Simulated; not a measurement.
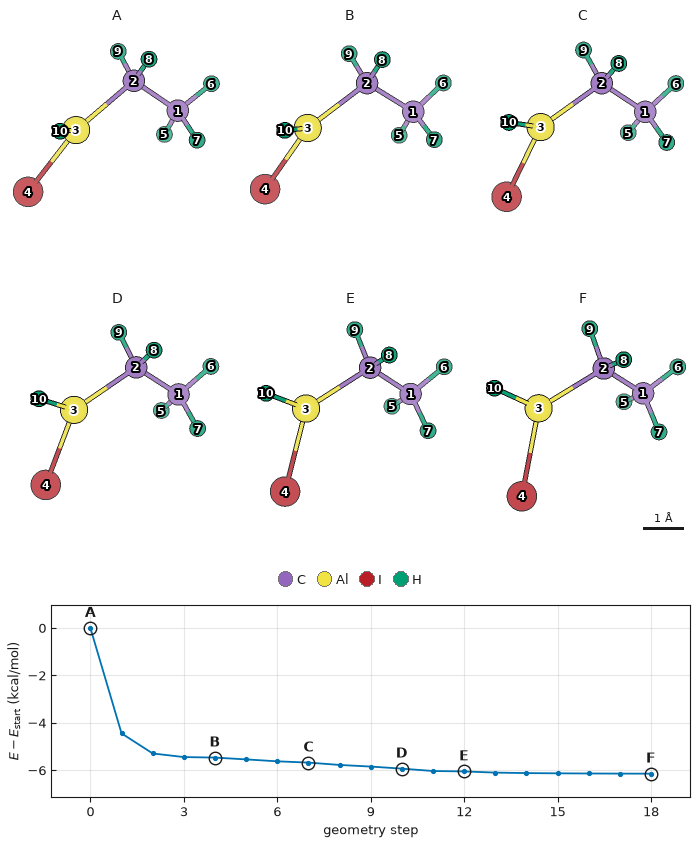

Frames of a relaxation of C2H6AlI (coarse preliminary run), marked on the history of the run. Style: ball-and-stick. Shown from a free direction.

The start comes from a force field.

All numbers below come from RKS PBE-D4/def2-SVP. Set-up: force threshold 0.03 eV/Å; at most 200 steps.

Q: What happens along the run?

A: Over 18 geometry steps the energy falls by 6.14 kcal/mol. The largest force component goes from 2.6 to 0.023 eV/Å. The largest move after the best rigid fit is that of H10, 1.14 Å. By element the largest moves are H 1.14 Å, I 1.04 Å, C 0.24 Å, Al 0.16 Å. Near-neighbour distances that change, for instance: C1–C2 1.459 → 1.534 Å, C1–H5 1.159 → 1.110 Å, Al3–H10 1.637 → 1.597 Å, C1–H6 1.144 → 1.111 Å. Bond angles that change, for instance: C1–C2–Al3 110.5° → 118.4°, C2–Al3–H10 118.1° → 124.3°, H8–C2–H9 108.9° → 103.8°. Among other motions, groups turn about C2–Al3 by about 55°. Cost: 24 s on 4 threads of Arm Neoverse V1, on a shared host. From step 0 to 4: H10 moves most (0.21 Å), energy −5.46 kcal/mol. From step 4 to 7: I and H atoms move most (0.31 Å), energy −0.21 kcal/mol. From step 7 to 10: I4 moves most (0.23 Å), energy −0.26 kcal/mol. From step 10 to 12: I4 moves most (0.28 Å), energy −0.12 kcal/mol. From step 12 to 18: I4 moves most (0.24 Å), energy −0.10 kcal/mol.

```
step  E − E(0), kcal/mol  largest force component, eV/Å
   0                0.00                         2.5988
   1               -4.44                         1.0753
   2               -5.29                         0.3424
   3               -5.44                         0.0408
   4               -5.46                         0.0997
   5               -5.54                         0.1294
   6               -5.62                         0.0917
   7               -5.67                         0.1983
   8               -5.77                         0.1182
   9               -5.84                         0.0776
  10               -5.93                         0.0478
  11               -6.03                         0.0868
  12               -6.04                         0.1062
  13               -6.09                         0.0643
  14               -6.11                         0.0303
  15               -6.12                         0.0255
  16               -6.13                         0.0238
  17               -6.14                         0.0200
  18               -6.14                         0.0230
```
